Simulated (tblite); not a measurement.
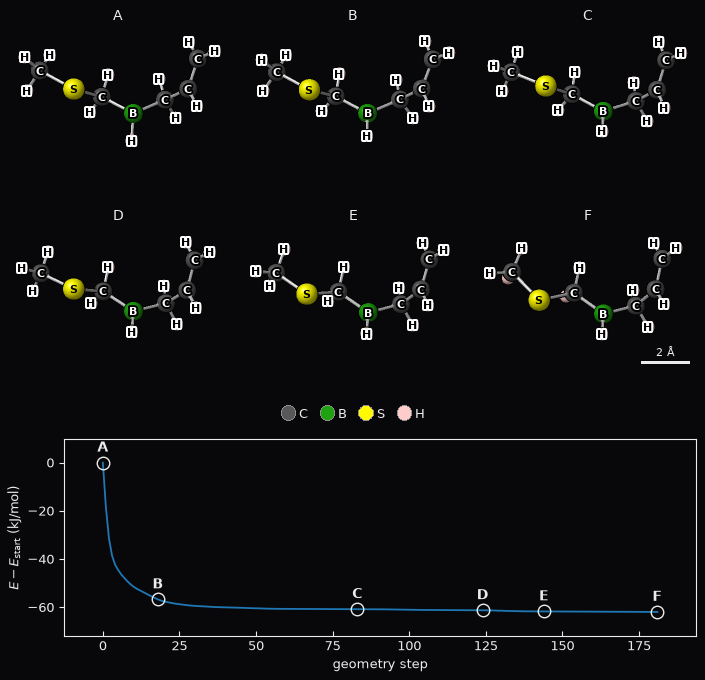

Frames of a relaxation of C5H11BS, marked on the history of the run. The picture is a ball-and-stick view, seen at a tilt.

Method: GFN2-xTB geometry optimisation, gas phase in tblite. 

### Describe the path.

Over 181 geometry steps the energy falls by 62.0 kJ/mol. The largest move after the best rigid fit is that of an H atom, 0.91 Å. Largest moves by element: H 0.91 Å, S 0.53 Å, C 0.30 Å, B 0.08 Å. Some distances before and after: C–H 1.126 → 1.087 Å, C–S 1.797 → 1.833 Å, B–C 1.605 → 1.571 Å, C–H 1.104 → 1.077 Å. Bond angles that change, for instance: S–C–H 113.8° → 107.0°, C–S–C 105.4° → 98.7°, C–B–H 114.8° → 121.0°. Cost: 1.9 s on 1 thread of Arm Neoverse N1, with other jobs on the host. From step 0 to 18: an H atom moves most (0.38 Å), energy −56.8 kJ/mol. From step 18 to 83: an H atom moves most (0.29 Å), energy −4.05 kJ/mol. From step 83 to 124: an H atom moves most (0.41 Å), energy −0.46 kJ/mol. From step 124 to 144: an H atom moves most (0.29 Å), energy −0.48 kJ/mol. From step 144 to 181: an H atom moves most (0.37 Å), energy −0.21 kJ/mol.
